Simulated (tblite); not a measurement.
## Relaxed scan of C9H10Si

System: C9H10Si.
Method: GFN2-xTB relaxed scan under a harmonic restraint, gas phase (tblite 0.8.0).

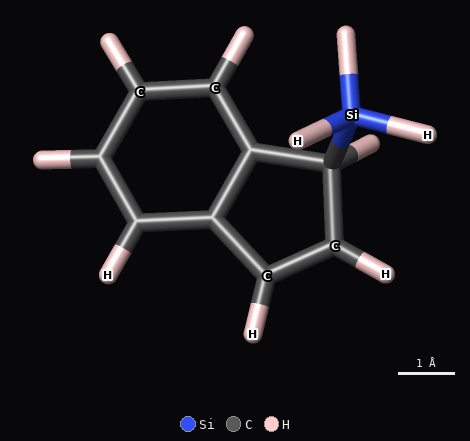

The structure (stick view, seen at a tilt).

The input:
```
{"job": {"xc": "GFN2-xTB", "basis": "xTB", "coordinate": [["d", [0, 1], 1], ["d", [0, 2], -1]], "kind": "drive"}, "charge": 0, "multiplicity": 1}
Si    -1.808216    -0.301285    -2.653072
C      0.085655    -0.550920    -2.854462
C      0.667833     0.671662    -3.467400
C      1.430777     1.336717    -2.585752
C      1.487409     0.591995    -1.351220
C      2.155353     0.837720    -0.159533
C      2.056041    -0.094074     0.857416
C      1.305985    -1.252633     0.694173
C      0.626530    -1.499696    -0.487995
C      0.718580    -0.575385    -1.510158
H     -2.388496    -0.139904    -3.988050
H     -2.038446     0.889906    -1.839890
H     -2.366174    -1.490507    -2.008717
H      0.255899    -1.455155    -3.439203
H      0.455092     0.966258    -4.480288
H      1.946810     2.265836    -2.753271
H      2.743019     1.735474    -0.032201
H      2.570750     0.076350     1.792157
H      1.251832    -1.968487     1.501637
H      0.042191    -2.401270    -0.608517
```

The first line tells a small driver script what to run in tblite; the rest is the geometry in Å.

Launched with:
```bash
OMP_NUM_THREADS=1 python <driver script> task.json out
```

What the program printed:
```
point  coordinate     E/eV
  0     -0.711     -709.58646
  1     -0.557     -709.49147
  2     -0.399     -709.33905
  3     -0.229     -709.14791
  4     -0.037     -708.95965
```

Results in brief:

```json
{"quantity": "outcome", "value": "converged"}
{"quantity": "hardware", "value": "1 CPU thread, shared host"}
{"quantity": "wall time", "value": "2.1 s"}
{"quantity": "peak memory", "value": "0.19 GiB"}
```

Hardware used: one thread of Arm Neoverse V1. The machine was shared with other jobs.
